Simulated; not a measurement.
# States layer by layer in Ca/W(100)

The density of states of Ca/W(100), projected onto the atoms of each layer (PBE, 6 × 6 k-points in the plane). Symbols along the top name the layers, the dashed line is the Fermi level. The brightest or darkest 1 % of values share one colour.

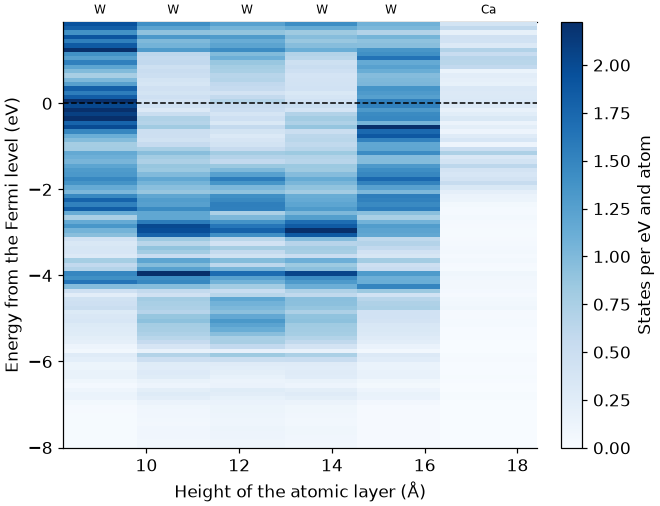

The filled Ca states in this window gather around −1.5 eV: 64 % of them lie within 0.75 eV of it. Within 1 eV of the Fermi level the W layer at 9.0 Å has the most states, 1.57 per eV and atom, and the Ca layer at 17.4 Å (one atom a cell, where full layers have four) the fewest, 0.28. There is one Ca atom to 39.9 Å² of surface. Ca sits on the upper face alone, in hollows; whether it would rather sit elsewhere isn't told here. The lower face is bare. Only some of the empty bands were computed, so the map stops below the last of them and may lack states near its top. Spin–orbit coupling is left out.

The run (relaxation of atoms and DOS, PBE, CaW20, 21 atoms, k-mesh 6×6×1, cutoff 420 eV) took 5.2 min on 4 threads of Intel Xeon Platinum 8488C (Sapphire Rapids), shared host.
